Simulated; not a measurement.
# GeHO2P: what the fields show

Input file:

```
crystal:
  periodic: [false, false, false]
  atoms:
    - symbol: Ge
      position_ang: [0.465760, 1.336918, 0.105493]
    - symbol: O
      position_ang: [-1.207297, 0.589985, -0.015607]
    - symbol: O
      position_ang: [0.903358, -0.320154, -0.553383]
    - symbol: P
      position_ang: [-0.683366, -0.835105, -0.728339]
    - symbol: H
      position_ang: [-0.760529, -1.697885, 0.428635]
basis:
  gaussian: {orbitals: def2-TZVPD}
output: {forces: true, orbitals: {seedname: orbitals}}
hamiltonian: {xc: {name: PBE0}}
```

Command:

```sh
dft run input.yaml --threads 1 --pin off --max-ram 2610MiB --events-out events.jsonl --progress --plain --runs-dir runs
```

Geometry: PBE0-D3(BJ)/def2-SVP.

All numbers below come from isolated molecule in a Gaussian basis; Kohn-Sham density functional theory, functional PBE0.

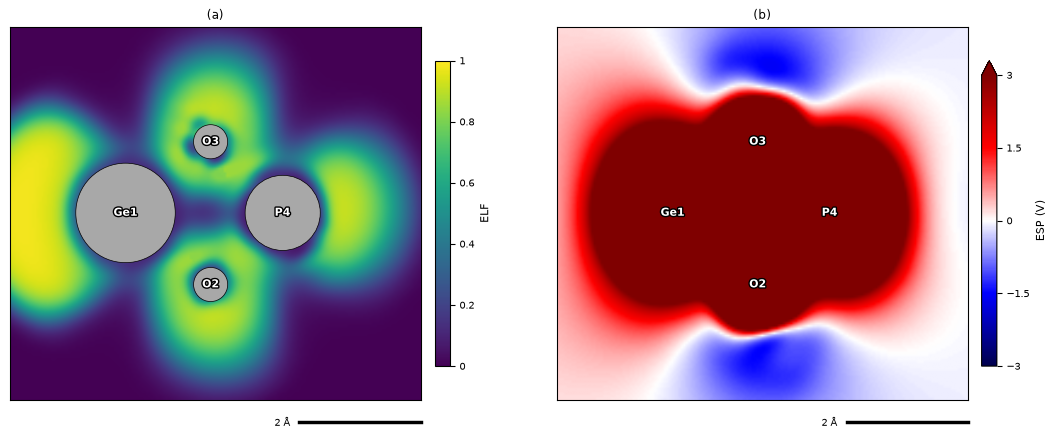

Figure 1. (a) electron localisation function; (b) electrostatic potential on the plane of atoms O2, Ge1 and P4. Grey discs cover the atomic cores in the ELF map.

Question: What do the fields say about this system?

Answer:
- The plane passes through Ge, O and P nuclei.
- P–O (1.68 Å): the ELF peaks at about 0.85 between the atoms; a polar covalent bond.
- Ge–O (1.84 Å): the ELF peaks at about 0.85 in the valence shell of O, 0.6 Å from its nucleus, and is about 0.35 at the midpoint.
- Ge–P (2.59 Å): the ELF is about 0.15 at the midpoint.
- The ELF also peaks beside O2 and O3, away from the bonds: lone-pair regions.
- In this plane, outside the dense part of the molecule, the potential is most negative (−1.6 V) near O2 and O3.

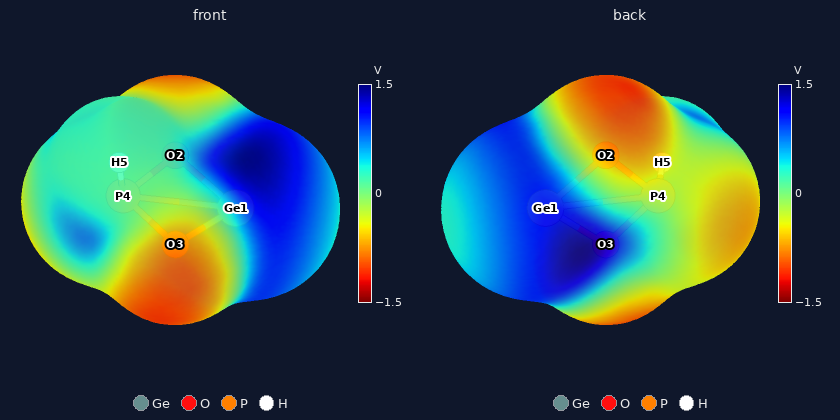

Figure 2. The electrostatic potential painted on the density surface at 0.001 e/bohr³, seen from the front and from behind; the colour scale runs from red (negative) to blue (positive).

Question: Describe the electrostatic potential map.

Answer: The most negative region (about −1.1 V) lies over O2 and O3, the most positive (about +1.4 V) over Ge1.

Question: What dipole moment does the calculation give?

Answer: Its dipole moment is 1.66 D.

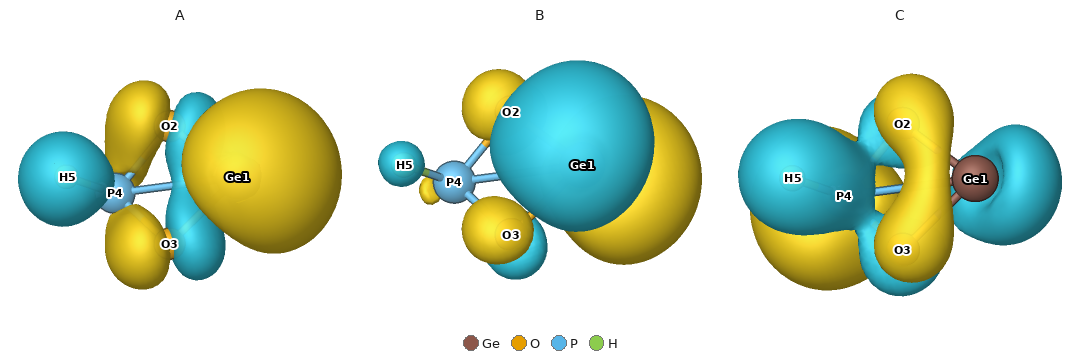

Figure 3. Three frontier orbitals at ±0.08 Å⁻³ᐟ² (yellow and cyan are the two phases), in no order.

Question: Which picture is the HOMO−1, the HOMO and the LUMO?

Answer: A is the HOMO−1 (−8.60 eV). It lies mainly on Ge1 (about 55 %), O2 (about 15 %), O3 (about 15 %), P4 (about 10 %) and H5 (about 5 %). C is the HOMO (−6.99 eV). By Hirshfeld shares it lies mainly on P4 (about 55 %), Ge1 (about 15 %), H5 (about 10 %), O2 (about 10 %) and O3 (about 10 %). B is the LUMO (−2.34 eV). It lies mainly on Ge1 (about 80 %), O2 (about 5 %) and O3 (about 5 %).

Question: What is the HOMO–LUMO gap?

Answer: 4.65 eV between the orbital energies.

Cost: the run behind this (5 atoms in its input) took 9.6 s of wall time on one thread of Arm Neoverse V1. The host was shared, so the time is rough. The program was a development build.
